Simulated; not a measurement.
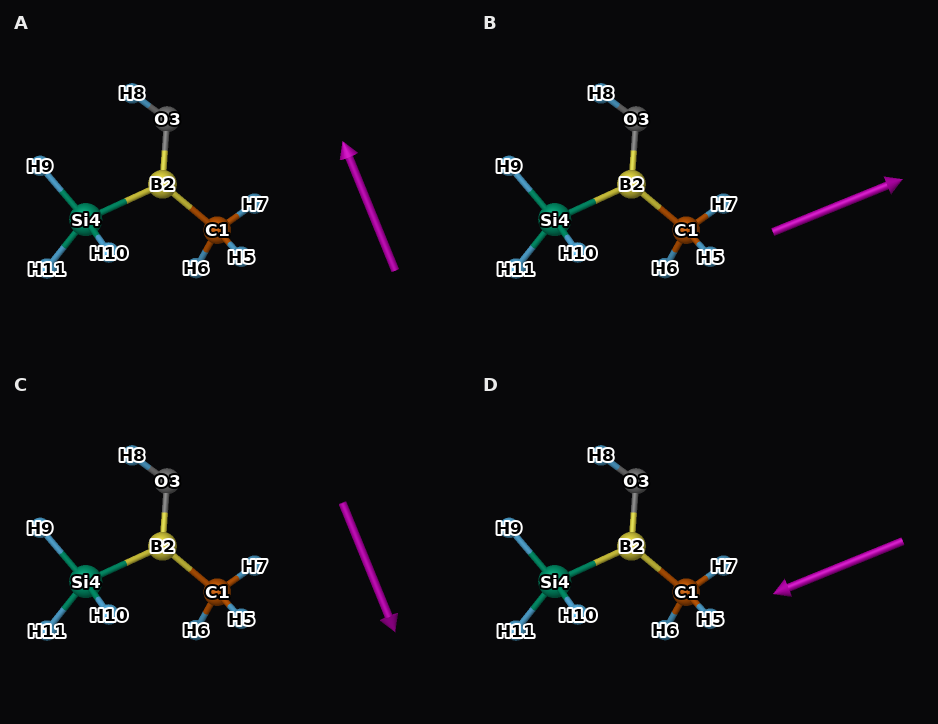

The same molecule four times, each with an arrow. Computed geometry: PBE0-D4/def2-TZVP optimisation. Method: RKS ωB97M-V/def2-TZVPP.

### Which arrow points along the dipole moment, from the negative to the positive end?

A. The dipole moment is 0.53 D; it points from the side of H5, H6 to the side of H8 (the outermost atoms at the two ends).

The wB97M-V/def2-TZVPP single point behind this (11 atoms in its input) needed 16 s of wall time on 2 threads of Intel Xeon Platinum 8259CL. The host was shared, and the program was a development build.
